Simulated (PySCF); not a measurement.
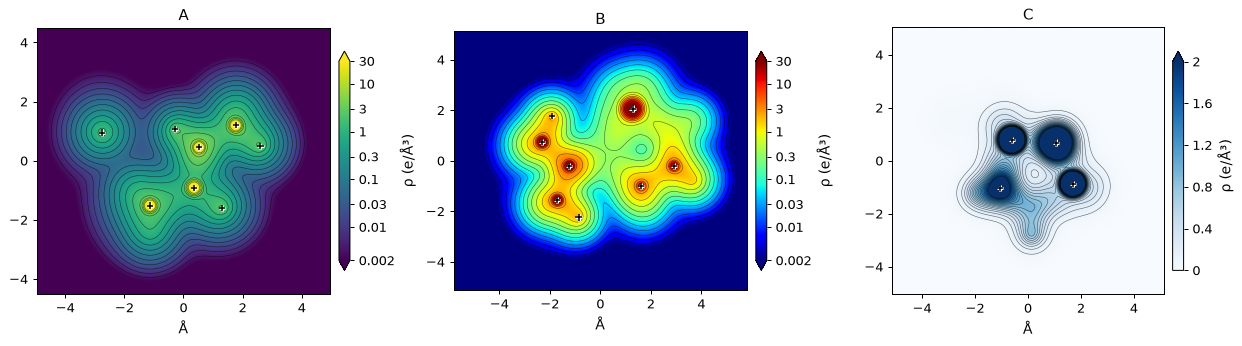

The electron density of 3 systems, each on a plane through atoms (crosses mark nuclei in the plane).

The calculation used PySCF 2.14.0, PBE0/pcSseg-1, SCF density, gas phase, non-relativistic.

System 1: C₄H₁₁ClOSi₂, the plane of atoms C5, Si2 and O8. Geometry: PBE0-D3(BJ)/def2-SVP.

```yaml
atoms:
  - { symbol: C, position_ang: [1.2119, 1.6969, 0.8788] }
  - { symbol: Si, position_ang: [0.6428, 0.0573, 0.2017] }
  - { symbol: C, position_ang: [2.1425, -0.9896, -0.2657] }
  - { symbol: Cl, position_ang: [2.9428, -0.1816, -1.6587] }
  - { symbol: C, position_ang: [-0.6047, 0.1535, -1.2199] }
  - { symbol: C, position_ang: [-2.0178, 0.0833, -0.5981] }
  - { symbol: Si, position_ang: [-1.8843, -1.0342, 0.9274] }
  - { symbol: O, position_ang: [-0.2744, -0.7862, 1.3392] }
  - { symbol: H, position_ang: [1.8974, 2.1823, 0.1673] }
  - { symbol: H, position_ang: [0.3615, 2.3716, 1.0603] }
  - { symbol: H, position_ang: [1.7461, 1.5574, 1.8318] }
  - { symbol: H, position_ang: [1.8597, -2.0044, -0.5811] }
  - { symbol: H, position_ang: [2.8815, -1.0756, 0.5440] }
  - { symbol: H, position_ang: [-0.4725, 1.0385, -1.8618] }
  - { symbol: H, position_ang: [-0.4274, -0.7226, -1.8686] }
  - { symbol: H, position_ang: [-2.3313, 1.0829, -0.2496] }
  - { symbol: H, position_ang: [-2.7808, -0.2451, -1.3220] }
  - { symbol: H, position_ang: [-2.1226, -2.4785, 0.6207] }
  - { symbol: H, position_ang: [-2.7792, -0.6338, 2.0526] }
```

System 2: C₂H₁₀B₃NS (SMILES BSBCBNC), the plane of atoms C7, N6 and H14. Geometry: GFN2-xTB.

```xyz
17

B     2.4847    0.8948   -0.1217
S     2.4515   -0.6866    0.6540
B     1.2408   -1.7499   -0.1796
C     0.1249   -1.2283   -1.1262
B    -1.0600   -0.6985   -0.1756
N    -1.0155    0.5947    0.2968
C    -1.9603    1.2566    1.1666
H     1.9447    1.1051   -1.1371
H     3.1176    1.7259    0.4016
H     1.2921   -2.8682    0.1623
H    -0.2556   -2.0192   -1.7701
H     0.4466   -0.4023   -1.7594
H    -1.9499   -1.3942    0.1360
H    -0.2402    1.1995    0.0557
H    -2.7645    0.5673    1.4137
H    -1.4755    1.5781    2.0927
H    -2.3883    2.1372    0.6788
```

System 3: C₅H₁₅NSi₂, the plane of atoms N2, C3 and H13. Geometry: GFN2-xTB.

```
atom    x (Å)    y (Å)    z (Å)
   C  -2.3595  -1.1988   0.5570
   N  -1.6369  -0.2268  -0.2250
   C  -2.4781   0.4190  -1.1983
  Si  -0.2768   0.6122   0.4240
   C   0.9091  -0.6384   1.2469
   C   2.3350  -0.1432   1.0100
   C   2.6085   0.1083  -0.4747
  Si   1.2481   1.2541  -1.1787
   H  -1.6796  -1.6895   1.2473
   H  -3.1710  -0.7382   1.1337
   H  -2.7988  -1.9519  -0.1036
   H  -2.9360  -0.3309  -1.8494
   H  -1.8800   1.0954  -1.8045
   H  -3.2834   0.9955  -0.7254
   H  -0.6327   1.6260   1.4511
   H   0.7978  -1.6276   0.7990
   H   0.7399  -0.7521   2.3175
   H   2.4824   0.7886   1.5643
   H   3.0546  -0.8696   1.4027
   H   3.6121   0.5164  -0.5974
   H   2.5952  -0.8481  -1.0015
   H   1.7014   2.6504  -1.1052
   H   1.0438   0.9759  -2.6067
```

Which map belongs to which system?

Panel A is system 2, C₂H₁₀B₃NS: the plane holds C, B, N and H. B–N (1.38 Å): ρ at the midpoint is about 2 e/Å³. Panel B is system 3, C₅H₁₅NSi₂: the plane holds C, N, Si and H. C–N (1.44 Å): the density is about 1.9 e/Å³ at the midpoint. Panel C is system 1, C₄H₁₁ClOSi₂: the plane holds Si, C and O. Si–O (1.68 Å): ρ at the midpoint is about 1 e/Å³.

Run times: 3 timed runs behind this (PBE0/pcSseg-1 NMR shielding; inputs of 17 to 23 atoms) took 56 s to 1.7 min of wall time each, on one thread of Arm Neoverse N1. The hosts were shared with other jobs, which can slow a run.
